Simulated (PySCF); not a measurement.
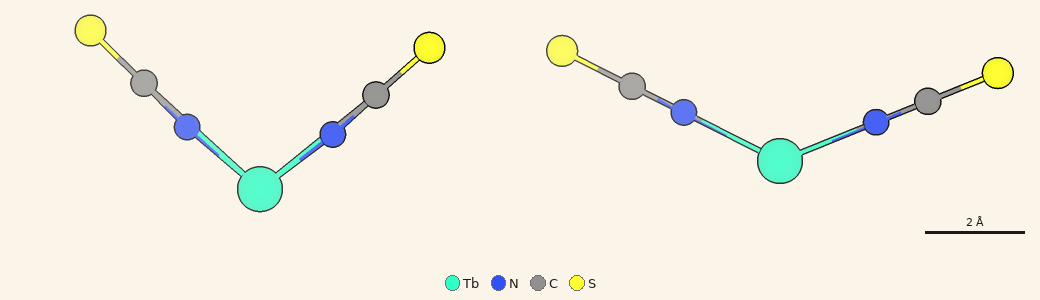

Two geometries of TbC2N2S2 (charge +2), drawn at one scale. One is the start of a relaxation, the other its converged end. A ball-and-stick model, seen at a tilt.

The calculation used PySCF 2.14.0, RKS PBE0, Tb lcecp-2-SVP with ECP53, N def2-SVP, C def2-SVP, S def2-SVP; non-relativistic Hamiltonian with scalar-relativistic core potentials; density fitting. Set-up: symmetry kept (C2v).

Which one is relaxed?

Answer. The left one is the relaxed one. The energy falls by 2.059 eV in 14 geometry steps. The largest force component goes from 6.5 to 0.0034 eV/Å. The largest moves after the best rigid fit, 1.12 Å, are those of S atoms. Largest moves by element: S 1.12 Å, C 0.68 Å, Tb 0.58 Å, N 0.56 Å. Near-neighbour distances that change, for instance: N–Tb 2.213 → 1.948 Å, C–Tb 3.403 → 3.195 Å, C–S 1.610 → 1.526 Å, C–N 1.190 → 1.250 Å. Bond angles that change, for instance: N–Tb–N 131.8° → 103.5°, Tb–N–C 180.0° → 174.7°. Cost: 70 s on 2 threads of Intel(R) Xeon(R) 6975P-C (Granite Rapids) (shared host), peak memory 0.95 GiB.
